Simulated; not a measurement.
System: the neptunium ion Np¹⁴⁺, configuration [Xe] 4f14 5d10 6s1 (high spin). The calculation used the in-house radial solver at this level: scalar-relativistic Kohn-Sham, LB94 model potential, spin-polarised, spherical densities, finite nucleus.

```
Z 93
configuration [Xe] 4f14 5d10 6s1 6p0 7s0 5f0 6d0
relativity scalar-relativistic
functional lda,pw
spin polarised
nucleus finite rms 5.7436 fm
c 137.035999084
```

The run was one of a batch (task.json lists them), launched with:
```bash
python run_ks.py task.json out
```

Wanted: the screened charge −r V(r) of the Kohn-Sham potential of spin up.

Close to the nucleus it reaches 92.7, near the nuclear charge 93; inside the finite nucleus, left of the plot, it would fall to zero. It falls through 53.5, midway between the nuclear and the ionic charge, at r = 0.12 bohr, and stands at 15.09 at the end of the plot (r = 3.8 bohr); the net charge is +14. The exact potential would level off one unit above the net charge.

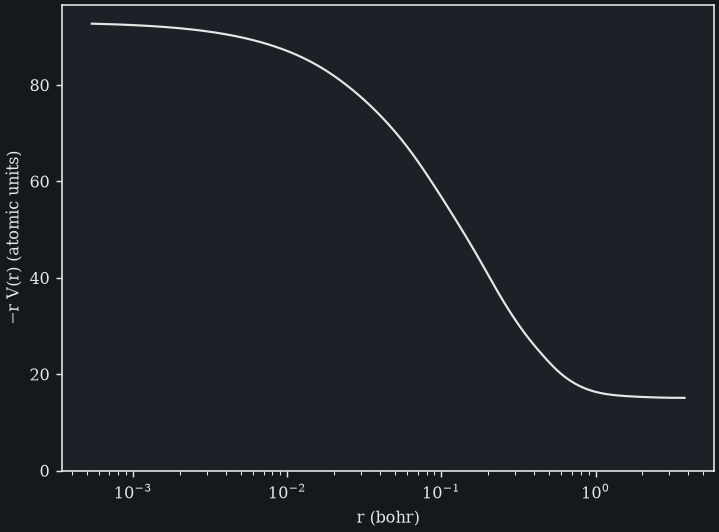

Time and hardware: the run behind this took 12 s of wall time on one thread (processor not recorded).
